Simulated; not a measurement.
# CdHg3O4: a trial structure relaxed

Aim: relax a trial structure of CdHg3O4 and see where it ends.

Method: DFT PBE, scalar-relativistic, plane waves, PAW.

1 further run of the same task is left out (it didn't finish). Runs told in other sessions of the task aren't counted.

## Step 1: The structure to begin with

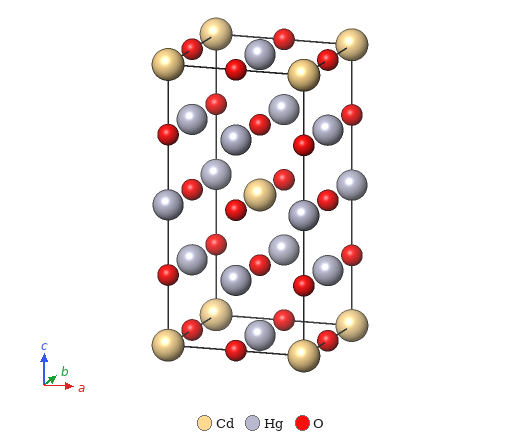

Start, viewed slightly off an axis; cadmium orange, mercury light grey, oxygen red. Atoms on the faces are drawn again on the opposite ones. The cell drawn here is the conventional one.

Coordinates:

```xyz
8
Lattice="-2.6046 2.6046 5.2092 2.6046 -2.6046 5.2092 2.6046 2.6046 -5.2092" Properties=species:S:1:pos:R:3 pbc="T T T"
Cd    0.0000    0.0000    0.0000
Hg    0.0000    2.6046    2.6046
Hg    2.6046    0.0000    2.6046
Hg    0.0000    0.0000    5.2092
O     0.0000    2.6046    0.0000
O     2.6046    0.0000    0.0000
O     0.0000    0.0000    2.6046
O     0.0000    0.0000    7.8139
```

The start is an ordering of an alloy on its end members' structure types: elements ordered on the sites of the CdO type, Cd/Hg on Cd (I4/mmm, No. 139).

## Step 2: A first look at the guess

File input.yaml:

```yaml
crystal:
  lattice:
    - [-2.6046204, 2.6046204, 5.20924081]
    - [2.6046204, -2.6046204, 5.20924081]
    - [2.6046204, 2.6046204, -5.20924081]
  atoms:
    - { symbol: Cd, position: [0.0, 0.0, 0.0] }
    - { symbol: Hg, position: [0.75, 0.25, 0.5] }
    - { symbol: Hg, position: [0.25, 0.75, 0.5] }
    - { symbol: Hg, position: [0.5, 0.5, 0.0] }
    - { symbol: O, position: [0.5, 0.0, 0.5] }
    - { symbol: O, position: [0.0, 0.5, 0.5] }
    - { symbol: O, position: [0.25, 0.25, 0.0] }
    - { symbol: O, position: [0.75, 0.75, 0.0] }
basis:
  ecutwfc: 420
kpoints:
  mp_grid: { grid: [6, 6, 6] }
hamiltonian:
  xc: pbe
scf:
  occupations: { method: gaussian, width: 0.1 }
  lower_state_search: "off"
output:
  forces: true
  stress: true
  eigenvalues: true
```

Launch:

```
$ dft run input.yaml --threads 1 --pin off --max-ram 2560MiB --backend cpu --events-out ev --progress --plain --runs-dir out
```

Standard output, shortened:

```text
Warning: RAYON_NUM_THREADS=1 ignored (pool sized by the plan → 1); use --threads N
[...]
Pseudopotentials: kind: paw
Pseudopotential: Cd, paw, valence charge 20, recommended cutoff 420 eV (normal), Cd.paw
Pseudopotential: Hg, paw, valence charge 20, recommended cutoff 420 eV (normal), Hg.paw
Pseudopotential: O, paw, valence charge 6, recommended cutoff 420 eV (normal), O.paw
Functional definition: PBE
[...]
Crystal: 8 atoms, lattice volume = 141.359 Å³
Basis set: ecut = 420 eV, 2793 PW (Γ), exchange–correlation on 90×90×90 points (8 copies of the dense FFT grid, shifted against one another)
Bands: 63, of which v1, the nominal top of the filled ones, is band 52 counted from 1 (51 counted from 0)
Symmetry: 16 space group operations
[...]
Entropy (-TS):   -0.011099 eV (-1.387 meV/atom)
Fermi energy:    8.887812 eV
[...]
--- Forces (eV/Å), atoms counted from 1 ---
  atom   1  Cd    -0.00000000     0.00000000    -0.00000000
  atom   2  Hg    -0.00000000     0.00000000    -0.00000000
  atom   3  Hg     0.00000000    -0.00000000     0.00000000
  atom   4  Hg     0.00000000    -0.00000000     0.00000000
  atom   5  O     -0.00000000     0.00000000     0.00000000
  atom   6  O     -0.00000000    -0.00000000    -0.00000000
  atom   7  O      0.00000000     0.00000000    -0.21734255
  atom   8  O     -0.00000000     0.00000000     0.21734255
[...]
--- Stress (GPa, compression-positive) ---
      -13.635306       0.000000       0.000000
        0.000000     -13.635306      -0.000000
        0.000000      -0.000000     -13.480726
  P = ⅓ Tr σ = -13.5838 GPa (-135.838 kbar)
--- Band table (eV; the first three rows and the last of 30) ---
[...]
```

Run time: 25 s. Hardware: 1 thread of Intel Xeon at 2.50GHz (Skylake/Cascade Lake), shared host; peak memory 0.56 GiB.

From the probe: pressure -13.6 GPa, largest force 0.22 eV/Å, gap on this mesh none (metal). A cheap, loose relaxation comes first.

(Part 1 of 3 ends here.)
